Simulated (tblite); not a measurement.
# Run report: C4H4NO, geometry relaxation (part 2 of 3)

The same run, continued: C4H4NO, multiplicity 2, SMILES Cc1[c]noc1; GFN2-xTB geometry optimisation, gas phase (tblite 0.8.0). It belongs to a series of runs on one base structure; here: H removed from aryl C.

Geometry of the input (Å):
```
C  -1.4434  -0.1313  0.0397
C  0.0152  -0.1971  -0.0230
C  0.8431  -1.3582  -0.0776
N  2.1337  -1.0460  -0.1201
O  2.1894  0.3280  -0.0535
C  0.9257  0.8267  -0.0043
H  -1.8243  0.6924  -0.5883
H  -1.9009  -1.0533  -0.3118
H  -1.7832  0.0404  1.0691
H  0.8535  1.9030  0.0473
```

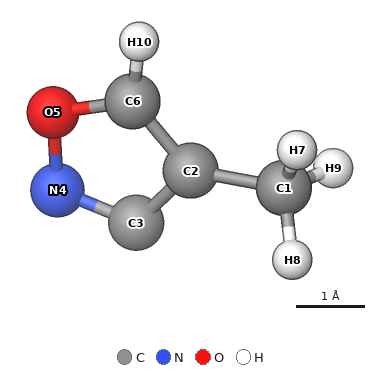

*The geometry at step 29 of the log (ball-and-stick view, seen at a tilt; atoms are numbered from 1 in the order of the input).*

Trajectory as extended XYZ, continued:
```
10
Properties=species:S:1:pos:R:3:forces:R:3 step=18 energy=-474.37282
C    -1.4625   -0.1253    0.0411    0.0200  -0.0030  -0.0040
C     0.0183   -0.1944   -0.0125    0.0060   0.0050  -0.0150
C     0.8643   -1.3244   -0.0778    0.0090   0.0070   0.0170
N     2.1122   -1.0443   -0.1062   -0.0140  -0.0010   0.0050
O     2.1969    0.3210   -0.0618   -0.0050   0.0120   0.0010
C     0.9470    0.8139   -0.0053    0.0080   0.0040  -0.0210
H    -1.8244    0.7039   -0.5636   -0.0010  -0.0100   0.0180
H    -1.8892   -1.0536   -0.3298   -0.0240   0.0180   0.0080
H    -1.7966    0.0266    1.0677   -0.0050  -0.0170  -0.0190
H     0.8428    1.8812    0.0256    0.0060  -0.0160   0.0090
10
Properties=species:S:1:pos:R:3:forces:R:3 step=19 energy=-474.37295
C    -1.4625   -0.1257    0.0417    0.0210   0.0030  -0.0030
C     0.0183   -0.1933   -0.0102    0.0120  -0.0020  -0.0220
C     0.8635   -1.3239   -0.0735    0.0150  -0.0010   0.0220
N     2.1118   -1.0452   -0.1036   -0.0250   0.0090   0.0030
O     2.1969    0.3202   -0.0638   -0.0060   0.0270   0.0060
C     0.9472    0.8147   -0.0071    0.0120  -0.0020  -0.0270
H    -1.8228    0.7079   -0.5574   -0.0100  -0.0050   0.0120
H    -1.8883   -1.0514   -0.3365   -0.0230   0.0180   0.0070
H    -1.7984    0.0188    1.0684   -0.0070  -0.0170  -0.0100
H     0.8431    1.8825    0.0194    0.0120  -0.0300   0.0110
10
Properties=species:S:1:pos:R:3:forces:R:3 step=20 energy=-474.37314
C    -1.4621   -0.1263    0.0425    0.0110   0.0100  -0.0020
C     0.0184   -0.1917   -0.0073    0.0150  -0.0130  -0.0270
C     0.8625   -1.3232   -0.0667    0.0190  -0.0120   0.0230
N     2.1110   -1.0461   -0.0999   -0.0260   0.0200   0.0030
O     2.1970    0.3195   -0.0667   -0.0040   0.0370   0.0100
C     0.9477    0.8158   -0.0101    0.0120  -0.0110  -0.0310
H    -1.8206    0.7136   -0.5480   -0.0200   0.0060   0.0030
H    -1.8873   -1.0478   -0.3463   -0.0180   0.0160   0.0040
H    -1.8014    0.0069    1.0694   -0.0060  -0.0150   0.0040
H     0.8437    1.8839    0.0105    0.0170  -0.0380   0.0130
10
Properties=species:S:1:pos:R:3:forces:R:3 step=21 energy=-474.37342
C    -1.4613   -0.1268    0.0438   -0.0120   0.0180   0.0000
C     0.0186   -0.1897   -0.0035    0.0110  -0.0250  -0.0300
C     0.8612   -1.3224   -0.0562    0.0240  -0.0200   0.0200
N     2.1096   -1.0471   -0.0943   -0.0100   0.0300   0.0080
O     2.1972    0.3190   -0.0707    0.0000   0.0350   0.0100
C     0.9486    0.8172   -0.0152    0.0050  -0.0210  -0.0320
H    -1.8179    0.7220   -0.5341   -0.0300   0.0170  -0.0060
H    -1.8861   -1.0420   -0.3604   -0.0090   0.0140  -0.0010
H    -1.8058   -0.0108    1.0707    0.0020  -0.0120   0.0170
H     0.8448    1.8853   -0.0024    0.0200  -0.0360   0.0140
10
Properties=species:S:1:pos:R:3:forces:R:3 step=22 energy=-474.37379
C    -1.4605   -0.1272    0.0455   -0.0420   0.0220   0.0030
C     0.0190   -0.1875    0.0011   -0.0010  -0.0350  -0.0270
C     0.8598   -1.3216   -0.0412    0.0290  -0.0210   0.0110
N     2.1078   -1.0477   -0.0864    0.0220   0.0330   0.0190
O     2.1974    0.3188   -0.0761    0.0050   0.0170   0.0050
C     0.9497    0.8185   -0.0230   -0.0120  -0.0300  -0.0280
H    -1.8147    0.7342   -0.5145   -0.0380   0.0240  -0.0090
H    -1.8843   -1.0334   -0.3804    0.0010   0.0190  -0.0060
H    -1.8121   -0.0359    1.0727    0.0180  -0.0070   0.0190
H     0.8467    1.8865   -0.0204    0.0180  -0.0230   0.0130
10
Properties=species:S:1:pos:R:3:forces:R:3 step=23 energy=-474.37424
C    -1.4601   -0.1271    0.0478   -0.0670   0.0220   0.0040
C     0.0195   -0.1854    0.0062   -0.0190  -0.0400  -0.0180
C     0.8587   -1.3208   -0.0216    0.0340  -0.0110  -0.0050
N     2.1062   -1.0478   -0.0758    0.0600   0.0240   0.0350
O     2.1978    0.3189   -0.0826    0.0040  -0.0100  -0.0040
C     0.9508    0.8195   -0.0338   -0.0340  -0.0360  -0.0170
H    -1.8117    0.7498   -0.4893   -0.0420   0.0200  -0.0010
H    -1.8820   -1.0214   -0.4056    0.0110   0.0320  -0.0090
H    -1.8198   -0.0681    1.0752    0.0430   0.0020   0.0070
H     0.8495    1.8871   -0.0429    0.0100  -0.0040   0.0080
10
Properties=species:S:1:pos:R:3:forces:R:3 step=24 energy=-474.37481
C    -1.4606   -0.1265    0.0499   -0.0620   0.0150   0.0000
C     0.0197   -0.1843    0.0097   -0.0370  -0.0360  -0.0020
C     0.8590   -1.3202   -0.0023    0.0300   0.0020  -0.0270
N     2.1058   -1.0469   -0.0648    0.0890   0.0020   0.0520
O     2.1983    0.3194   -0.0888    0.0000  -0.0360  -0.0140
C     0.9515    0.8196   -0.0457   -0.0510  -0.0320   0.0030
H    -1.8103    0.7647   -0.4648   -0.0400   0.0140   0.0090
H    -1.8807   -1.0084   -0.4292    0.0120   0.0320  -0.0180
H    -1.8265   -0.0992    1.0769    0.0650   0.0150  -0.0020
H     0.8528    1.8865   -0.0634   -0.0060   0.0220  -0.0020
10
Properties=species:S:1:pos:R:3:forces:R:3 step=25 energy=-474.37552
C    -1.4619   -0.1253    0.0518   -0.0330   0.0000  -0.0070
C     0.0193   -0.1844    0.0120   -0.0360  -0.0240   0.0120
C     0.8605   -1.3197    0.0155    0.0180   0.0120  -0.0430
N     2.1068   -1.0458   -0.0533    0.0870  -0.0200   0.0620
O     2.1986    0.3198   -0.0945   -0.0100  -0.0470  -0.0180
C     0.9513    0.8187   -0.0574   -0.0530  -0.0140   0.0240
H    -1.8104    0.7788   -0.4415   -0.0300   0.0020   0.0250
H    -1.8798   -0.9949   -0.4512    0.0030   0.0300  -0.0250
H    -1.8314   -0.1281    1.0781    0.0790   0.0290  -0.0120
H     0.8559    1.8856   -0.0820   -0.0250   0.0320  -0.0160
10
Properties=species:S:1:pos:R:3:forces:R:3 step=26 energy=-474.37633
C    -1.4640   -0.1240    0.0532    0.0180  -0.0160  -0.0170
C     0.0184   -0.1854    0.0136   -0.0170  -0.0030   0.0170
C     0.8632   -1.3191    0.0319    0.0000   0.0110  -0.0470
N     2.1095   -1.0446   -0.0406    0.0440  -0.0320   0.0560
O     2.1986    0.3199   -0.1002   -0.0200  -0.0360  -0.0090
C     0.9501    0.8171   -0.0689   -0.0330   0.0070   0.0380
H    -1.8119    0.7923   -0.4187   -0.0130  -0.0160   0.0420
H    -1.8796   -0.9810   -0.4723   -0.0140   0.0240  -0.0290
H    -1.8341   -0.1551    1.0790    0.0790   0.0380  -0.0190
H     0.8588    1.8845   -0.0995   -0.0450   0.0230  -0.0310
10
Properties=species:S:1:pos:R:3:forces:R:3 step=27 energy=-474.37696
C    -1.4654   -0.1233    0.0540    0.0410  -0.0240  -0.0180
C     0.0177   -0.1862    0.0153    0.0100   0.0100   0.0070
C     0.8651   -1.3186    0.0429   -0.0110   0.0040  -0.0350
N     2.1120   -1.0444   -0.0303   -0.0130  -0.0210   0.0360
O     2.1981    0.3193   -0.1046   -0.0220  -0.0130   0.0100
C     0.9487    0.8162   -0.0764   -0.0070   0.0160   0.0370
H    -1.8131    0.8021   -0.4015    0.0030  -0.0390   0.0540
H    -1.8796   -0.9707   -0.4887   -0.0200   0.0330  -0.0180
H    -1.8345   -0.1741    1.0797    0.0720   0.0380  -0.0350
H     0.8599    1.8844   -0.1131   -0.0540  -0.0040  -0.0370
10
Properties=species:S:1:pos:R:3:forces:R:3 step=28 energy=-474.37685
C    -1.4664   -0.1231    0.0522    0.1490  -0.0130  -0.0320
C     0.0170   -0.1891    0.0115    0.0210   0.0150  -0.0130
C     0.8682   -1.3188    0.0373   -0.0350  -0.0530  -0.0040
N     2.1159   -1.0438   -0.0274   -0.0840  -0.0220  -0.0050
O     2.1972    0.3190   -0.1031   -0.0030   0.0520   0.0390
C     0.9462    0.8143   -0.0753    0.0520   0.0440   0.0250
H    -1.8176    0.7977   -0.4040    0.0080   0.0450   0.0080
H    -1.8834   -0.9688   -0.4834   -0.0600  -0.0740  -0.0670
H    -1.8264   -0.1655    1.0770    0.0090   0.0140   0.0930
H     0.8581    1.8828   -0.1073   -0.0570  -0.0090  -0.0430
10
Properties=species:S:1:pos:R:3:forces:R:3 step=29 energy=-474.37764
C    -1.4663   -0.1233    0.0549    0.0100  -0.0180  -0.0020
C     0.0167   -0.1872    0.0204    0.0660   0.0190  -0.0430
C     0.8681   -1.3177    0.0664   -0.0240  -0.0050   0.0180
N     2.1163   -1.0453   -0.0048   -0.1410   0.0460  -0.0380
O     2.1963    0.3172   -0.1142    0.0010   0.0370   0.0760
C     0.9455    0.8153   -0.0909    0.0560  -0.0010   0.0070
H    -1.8149    0.8235   -0.3590    0.0450  -0.1000   0.0660
H    -1.8804   -0.9464   -0.5284   -0.0040   0.0820   0.0470
H    -1.8317   -0.2161    1.0805    0.0480   0.0140  -0.0940
H     0.8593    1.8846   -0.1474   -0.0560  -0.0740  -0.0370
10
Properties=species:S:1:pos:R:3:forces:R:3 step=30 energy=-474.37840
C    -1.4646   -0.1239    0.0537    0.0210  -0.0120  -0.0010
C     0.0176   -0.1867    0.0173    0.0270   0.0030  -0.0280
C     0.8660   -1.3185    0.0518   -0.0150  -0.0090   0.0020
N     2.1135   -1.0451   -0.0178   -0.0610   0.0100  -0.0090
O     2.1969    0.3181   -0.1079    0.0020   0.0200   0.0490
C     0.9470    0.8159   -0.0815    0.0250   0.0050   0.0090
H    -1.8141    0.8103   -0.3811    0.0170  -0.0230   0.0320
H    -1.8807   -0.9589   -0.5067   -0.0140   0.0280   0.0030
H    -1.8301   -0.1909    1.0792    0.0430   0.0090  -0.0250
H     0.8574    1.8842   -0.1294   -0.0460  -0.0300  -0.0320
10
Properties=species:S:1:pos:R:3:forces:R:3 step=31 energy=-474.37900
C    -1.4639   -0.1241    0.0539    0.0060  -0.0050   0.0010
C     0.0180   -0.1866    0.0176    0.0130  -0.0010  -0.0270
C     0.8658   -1.3185    0.0578   -0.0130   0.0000  -0.0010
N     2.1130   -1.0447   -0.0129   -0.0380   0.0070  -0.0080
O     2.1968    0.3182   -0.1088    0.0070   0.0080   0.0490
C     0.9472    0.8158   -0.0850    0.0170  -0.0040   0.0080
H    -1.8139    0.8144   -0.3706    0.0210  -0.0150   0.0250
H    -1.8810   -0.9526   -0.5154   -0.0100   0.0240   0.0060
H    -1.8295   -0.2007    1.0786    0.0420   0.0010  -0.0200
H     0.8564    1.8833   -0.1379   -0.0450  -0.0150  -0.0320
10
Properties=species:S:1:pos:R:3:forces:R:3 step=32 energy=-474.38038
C    -1.4600   -0.1244    0.0568   -0.2020   0.0320  -0.0050
C     0.0200   -0.1866    0.0222   -0.0310  -0.0060  -0.0220
C     0.8664   -1.3169    0.1176   -0.0100   0.0950  -0.0210
N     2.1117   -1.0416    0.0383    0.0520   0.0260  -0.0200
O     2.1960    0.3178   -0.1196    0.0300  -0.0760   0.0650
C     0.9465    0.8129   -0.1208   -0.0280  -0.0310  -0.0060
H    -1.8130    0.8585   -0.2656    0.1010  -0.1610   0.0370
H    -1.8827   -0.8896   -0.6031    0.0680   0.1580   0.1720
H    -1.8244   -0.3015    1.0740    0.0490  -0.0280  -0.1710
H     0.8484    1.8759   -0.2225   -0.0300  -0.0090  -0.0290
10
Properties=species:S:1:pos:R:3:forces:R:3 step=33 energy=-474.38159
C    -1.4604   -0.1243    0.0544   -0.0250   0.0170  -0.0020
C     0.0195   -0.1878    0.0171   -0.0360   0.0020  -0.0270
C     0.8658   -1.3177    0.0911    0.0000   0.0020  -0.0070
N     2.1118   -1.0421    0.0194    0.0430  -0.0170  -0.0090
O     2.1963    0.3180   -0.1107    0.0240  -0.0130   0.0470
C     0.9465    0.8129   -0.1051   -0.0070   0.0120  -0.0150
H    -1.8139    0.8377   -0.3046    0.0400   0.0550  -0.0320
H    -1.8838   -0.9108   -0.5667   -0.0070  -0.0120   0.0250
H    -1.8192   -0.2578    1.0731   -0.0120  -0.0610   0.0430
H     0.8463    1.8766   -0.1906   -0.0210   0.0170  -0.0230
10
Properties=species:S:1:pos:R:3:forces:R:3 step=34 energy=-474.38236
C    -1.4607   -0.1240    0.0551   -0.0400   0.0190   0.0130
C     0.0195   -0.1877    0.0176   -0.0300   0.0050  -0.0190
C     0.8663   -1.3169    0.1043    0.0010   0.0230  -0.0190
N     2.1121   -1.0414    0.0298    0.0380  -0.0100  -0.0020
O     2.1965    0.3179   -0.1129    0.0130  -0.0230   0.0410
C     0.9464    0.8124   -0.1137   -0.0120  -0.0120  -0.0060
H    -1.8130    0.8473   -0.2832    0.0500   0.0140  -0.0180
H    -1.8843   -0.8974   -0.5839    0.0020   0.0150   0.0460
H    -1.8193   -0.2806    1.0722   -0.0020  -0.0520  -0.0100
H     0.8454    1.8751   -0.2079   -0.0200   0.0210  -0.0270
10
Properties=species:S:1:pos:R:3:forces:R:3 step=35 energy=-474.38187
C    -1.4610   -0.1226    0.0573   -0.1390   0.0240   0.0360
C     0.0194   -0.1878    0.0179    0.0000   0.0010   0.0110
C     0.8677   -1.3137    0.1486    0.0000   0.0930  -0.0570
N     2.1134   -1.0387    0.0675    0.0140   0.0280   0.0140
O     2.1971    0.3170   -0.1178   -0.0150  -0.0510   0.0190
C     0.9455    0.8093   -0.1427   -0.0280  -0.0380   0.0130
H    -1.8096    0.8791   -0.2065    0.0930  -0.1800   0.0270
H    -1.8870   -0.8481   -0.6435    0.0520   0.1440   0.1760
H    -1.8158   -0.3588    1.0667    0.0220  -0.0050  -0.2130
H     0.8393    1.8690   -0.2700    0.0010  -0.0150  -0.0260
10
Properties=species:S:1:pos:R:3:forces:R:3 step=36 energy=-474.38339
C    -1.4614   -0.1232    0.0560   -0.0180   0.0130   0.0260
C     0.0191   -0.1876    0.0168   -0.0130   0.0030   0.0000
C     0.8667   -1.3151    0.1205    0.0060   0.0270  -0.0370
N     2.1128   -1.0404    0.0435    0.0190  -0.0040   0.0160
O     2.1971    0.3175   -0.1134   -0.0090  -0.0180   0.0180
C     0.9462    0.8112   -0.1249   -0.0170  -0.0190   0.0080
H    -1.8104    0.8588   -0.2550    0.0410  -0.0090  -0.0070
H    -1.8857   -0.8784   -0.6043    0.0000   0.0250   0.0460
H    -1.8181   -0.3108    1.0695   -0.0010  -0.0330  -0.0430
H     0.8427    1.8726   -0.2313   -0.0090   0.0160  -0.0270
10
Properties=species:S:1:pos:R:3:forces:R:3 step=37 energy=-474.38378
C    -1.4615   -0.1228    0.0565   -0.0120   0.0110   0.0200
C     0.0190   -0.1876    0.0164   -0.0070   0.0000   0.0050
C     0.8668   -1.3143    0.1264    0.0060   0.0180  -0.0380
N     2.1130   -1.0400    0.0493    0.0110   0.0010   0.0200
O     2.1972    0.3172   -0.1131   -0.0120  -0.0100   0.0100
C     0.9459    0.8106   -0.1290   -0.0150  -0.0110   0.0090
H    -1.8090    0.8632   -0.2435    0.0370  -0.0140  -0.0040
H    -1.8865   -0.8704   -0.6122    0.0000   0.0260   0.0450
H    -1.8169   -0.3227    1.0679   -0.0070  -0.0270  -0.0430
H     0.8409    1.8716   -0.2413   -0.0010   0.0060  -0.0240
10
Properties=species:S:1:pos:R:3:forces:R:3 step=38 energy=-474.38451
C    -1.4614   -0.1213    0.0584   -0.0170   0.0000   0.0120
C     0.0185   -0.1878    0.0145    0.0170  -0.0090   0.0230
C     0.8672   -1.3113    0.1487    0.0040  -0.0010  -0.0360
N     2.1139   -1.0383    0.0729   -0.0170   0.0270   0.0250
O     2.1971    0.3164   -0.1118   -0.0210   0.0150  -0.0210
C     0.9448    0.8085   -0.1452   -0.0050  -0.0030   0.0140
H    -1.8031    0.8800   -0.1979    0.0230  -0.0600   0.0170
H    -1.8898   -0.8382   -0.6424    0.0050   0.0470   0.0510
H    -1.8126   -0.3705    1.0611   -0.0160   0.0090  -0.0740
H     0.8343    1.8671   -0.2809    0.0260  -0.0260  -0.0120
10
Properties=species:S:1:pos:R:3:forces:R:3 step=39 energy=-474.38474
C    -1.4612   -0.1213    0.0585    0.0060  -0.0020   0.0020
C     0.0185   -0.1879    0.0142    0.0120  -0.0110   0.0210
C     0.8672   -1.3115    0.1453    0.0060  -0.0130  -0.0270
N     2.1138   -1.0382    0.0711   -0.0120   0.0200   0.0200
O     2.1969    0.3167   -0.1110   -0.0150   0.0170  -0.0190
C     0.9447    0.8086   -0.1434   -0.0040   0.0030   0.0120
H    -1.8026    0.8777   -0.2023    0.0120  -0.0220   0.0110
H    -1.8901   -0.8404   -0.6379   -0.0050   0.0200   0.0190
H    -1.8127   -0.3662    1.0606   -0.0240   0.0030  -0.0270
H     0.8344    1.8671   -0.2777    0.0230  -0.0150  -0.0110
10
Properties=species:S:1:pos:R:3:forces:R:3 step=40 energy=-474.38492
C    -1.4608   -0.1209    0.0590    0.0120  -0.0090  -0.0020
C     0.0185   -0.1883    0.0140    0.0070  -0.0110   0.0180
C     0.8674   -1.3113    0.1474    0.0070  -0.0160  -0.0130
N     2.1139   -1.0372    0.0755   -0.0050   0.0170   0.0100
O     2.1965    0.3171   -0.1105   -0.0060   0.0140  -0.0170
C     0.9443    0.8081   -0.1456   -0.0030   0.0040   0.0100
H    -1.8009    0.8796   -0.1952    0.0030  -0.0050   0.0110
H    -1.8911   -0.8345   -0.6410   -0.0100   0.0050  -0.0040
H    -1.8126   -0.3738    1.0584   -0.0270   0.0080  -0.0040
H     0.8337    1.8658   -0.2844    0.0210  -0.0060  -0.0080
```

The GFN2-xTB geometry optimisation behind this (10 atoms in its input) took 0.15 s on one thread of Arm Neoverse V2, with a peak memory of 0.18 GiB. The host was shared, so the time is rough.
